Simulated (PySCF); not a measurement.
## Two runs on C$_{3}$H$_{7}$NSSi

System: C$_{3}$H$_{7}$NSSi, SMILES CN1[SiH2]CC1=S.
Method of run A: TDDFT PBE0/def2-SVP, vertical, gas phase, core orbitals frozen in the response (PySCF 2.14.0).

The geometry comes from this level: PBE0-D3(BJ)/def2-SVP. Text and figures count atoms from 1; the logs count them from 0 in places.

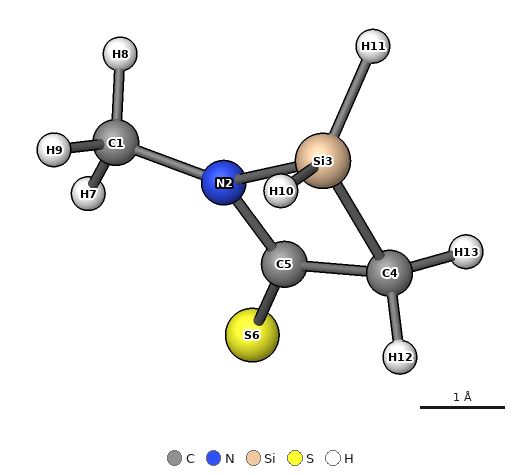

**Figure 1.** The input geometry (ball-and-stick view, seen at a tilt; atoms are numbered from 1 in the order of the input).

### Input file, run A
```
{"job": {"kind": "uv", "xc": "PBE0", "basis": "def2-SVP"}, "charge": 0, "multiplicity": 1}
C      1.599839     0.792057     0.263227
N      0.241030     0.540564    -0.129974
Si    -0.944410    -0.785541    -0.143969
C     -1.891659     0.670762    -0.882854
C     -0.606113     1.470268    -0.668952
S     -0.317651     3.047137    -1.000471
H      1.800351     1.866967     0.136839
H      2.306182     0.221858    -0.361920
H      1.761027     0.513297     1.316196
H     -1.317325    -1.282020     1.212527
H     -0.573279    -1.941734    -1.010367
H     -2.738003     1.079389    -0.312460
H     -2.175546     0.619099    -1.943617
```

The first line tells a small driver script what to run in PySCF; the rest is the geometry in Å.

Command:
```bash
OMP_NUM_THREADS=1 python <driver script> task.json out
```

Hardware: 1 CPU thread, shared host.

### Output (run A)
```
coarse grid: 11912 points
cycle   1  E = -860.0209693470  dE =  6.925e-01  |g| = 4.004e-01  |ddm| = 3.778e+00
cycle   2  E = -859.9339693151  dE =  8.700e-02  |g| = 6.736e-01  |ddm| = 1.694e+00
cycle   3  E = -860.0671040371  dE = -1.331e-01  |g| = 1.606e-01  |ddm| = 1.198e+00
cycle   4  E = -860.0737337484  dE = -6.630e-03  |g| = 3.912e-02  |ddm| = 2.131e-01
cycle   5  E = -860.0740660892  dE = -3.323e-04  |g| = 1.439e-02  |ddm| = 4.438e-02
cycle   6  E = -860.0741108374  dE = -4.475e-05  |g| = 3.754e-03  |ddm| = 1.512e-02
cycle   7  E = -860.0741142569  dE = -3.419e-06  |g| = 8.197e-04  |ddm| = 4.456e-03
final grid: 105896 points
cycle   8  E = -860.1670613135  dE = -6.551e-06  |g| = 9.164e-03  |ddm| = 2.361e-02
cycle   9  E = -860.1669953435  dE =  6.597e-05  |g| = 1.764e-02  |ddm| = 3.251e-02
cycle  10  E = -860.1670839602  dE = -8.862e-05  |g| = 1.976e-03  |ddm| = 2.385e-02
cycle  11  E = -860.1670849330  dE = -9.728e-07  |g| = 2.098e-04  |ddm| = 2.067e-03
cycle  12  E = -860.1670849422  dE = -9.204e-09  |g| = 1.085e-04  |ddm| = 3.606e-04
cycle  13  E = -860.1670849449  dE = -2.705e-09  |g| = 3.335e-05  |ddm| = 1.168e-04
cycle  14  E = -860.1670849452  dE = -2.508e-10  |g| = 7.673e-06  |ddm| = 3.634e-05
converged SCF energy = -860.1670849452

Static polarisability (au): isotropic 78.891, principal 54.554 73.206 108.912

Singlet excitations
state   eV       nm        f      main configurations
  1   3.5934    345.0   0.00010   H->L 1.00
  2   4.8329    256.5   0.00674   H->L+1 0.77, H-1->L 0.22
  3   5.2795    234.8   0.00001   H-1->L+1 0.99
  4   5.7494    215.6   0.38629   H-1->L 0.72, H->L+1 0.22
  5   6.2511    198.3   0.00614   H->L+2 0.98
  6   6.7242    184.4   0.00568   H-1->L+2 0.98
  7   6.8475    181.1   0.00292   H-2->L 0.98
  8   6.9756    177.7   0.00015   H->L+3 0.99
  9   7.1413    173.6   0.02176   H->L+4 0.96
 10   7.4973    165.4   0.00189   H-2->L+1 0.38, H-1->L+3 0.28, H-3->L 0.27

Triplet excitations (Tamm-Dancoff, eV): 3.2255 3.4357 4.6736 5.1458
```

The input of run B differs as follows (lines with − go, lines with + come):
```diff
-"basis": "def2-SVP"
+"basis": "def2-TZVP"
```

Predict how the results change.

The total energy of run B is 267.2 kcal/mol lower, which measures the change of settings and not a stability. The HOMO goes from −5.92 to −6.08 eV. The LUMO goes from −0.59 to −0.80 eV. The dipole moment goes from 3.95 to 4.11 D. The lowest excitation goes from 3.59 to 3.55 eV. The strongest computed line goes from 5.75 to 5.49 eV (the strongest in each run, whichever transition that is). The number of SCF iterations is the same. The basis functions go from 127 to 240.

### Output (run B)
```
coarse grid: 11912 points
cycle   1  E = -860.5483532004  dE =  7.153e-01  |g| = 4.195e-01  |ddm| = 2.775e+00
cycle   2  E = -860.4820911108  dE =  6.626e-02  |g| = 6.402e-01  |ddm| = 1.258e+00
cycle   3  E = -860.5942857989  dE = -1.122e-01  |g| = 1.693e-01  |ddm| = 8.344e-01
cycle   4  E = -860.6009411859  dE = -6.655e-03  |g| = 5.539e-02  |ddm| = 1.657e-01
cycle   5  E = -860.6016632866  dE = -7.221e-04  |g| = 1.139e-02  |ddm| = 4.290e-02
cycle   6  E = -860.6016837877  dE = -2.050e-05  |g| = 5.942e-03  |ddm| = 1.002e-02
cycle   7  E = -860.6016913617  dE = -7.574e-06  |g| = 1.164e-03  |ddm| = 4.319e-03
final grid: 105896 points
cycle   8  E = -860.5929143893  dE = -3.455e-05  |g| = 1.009e-02  |ddm| = 4.748e-02
cycle   9  E = -860.5928526500  dE =  6.174e-05  |g| = 1.792e-02  |ddm| = 2.050e-02
cycle  10  E = -860.5929358502  dE = -8.320e-05  |g| = 2.629e-03  |ddm| = 1.568e-02
cycle  11  E = -860.5929375667  dE = -1.717e-06  |g| = 4.706e-04  |ddm| = 2.135e-03
cycle  12  E = -860.5929376113  dE = -4.460e-08  |g| = 1.813e-04  |ddm| = 4.028e-04
cycle  13  E = -860.5929376182  dE = -6.908e-09  |g| = 6.074e-05  |ddm| = 1.381e-04
cycle  14  E = -860.5929376191  dE = -8.238e-10  |g| = 1.250e-05  |ddm| = 4.787e-05
converged SCF energy = -860.5929376191

Static polarisability (au): isotropic 89.407, principal 63.120 84.385 120.717

Singlet excitations
state   eV       nm        f      main configurations
  1   3.5536    348.9   0.00002   H->L 1.00
  2   4.6312    267.7   0.00877   H->L+1 0.80, H-1->L 0.20
  3   5.0481    245.6   0.00003   H-1->L+1 0.99
  4   5.4886    225.9   0.37911   H-1->L 0.74, H->L+1 0.19
  5   5.8297    212.7   0.01057   H->L+2 0.97
  6   6.2927    197.0   0.00646   H-1->L+2 0.99
  7   6.6669    186.0   0.00184   H-2->L 0.98
  8   6.7310    184.2   0.01008   H->L+3 0.85, H->L+4 0.12
  9   6.8042    182.2   0.04387   H->L+4 0.82, H->L+3 0.13
 10   6.9404    178.6   0.00075   H->L+5 0.99

Triplet excitations (Tamm-Dancoff, eV): 3.2107 3.4102 4.4655 4.9333
```

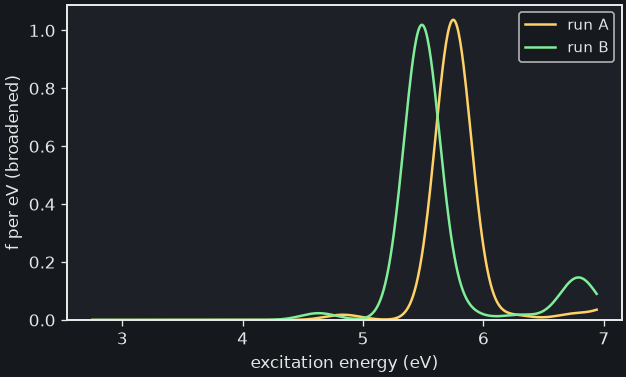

**Figure 2.** Absorption of the two runs from their computed states, each broadened by a Gaussian of 0.35 eV full width; the range ends where the shorter list of states ends.

### The two runs side by side

| quantity | run A | run B |
| --- | --- | --- |
| outcome | converged | converged |
| total energy (hartree) | −860.167085 | −860.592938 |
| HOMO (eV) | −5.92 | −6.08 |
| LUMO (eV) | −0.59 | −0.80 |
| dipole moment (D) | 3.95 | 4.11 |
| lowest excitation (eV) | 3.59 | 3.55 |
| SCF iterations | 14 | 14 |
| strongest computed line (eV) | 5.75 | 5.49 |
| basis functions | 127 | 240 |
| wall time (shared host) | 16 s | 43 s |

Hardware used for the timed runs behind this: one thread of Arm Neoverse V1. The machines were shared with other jobs.
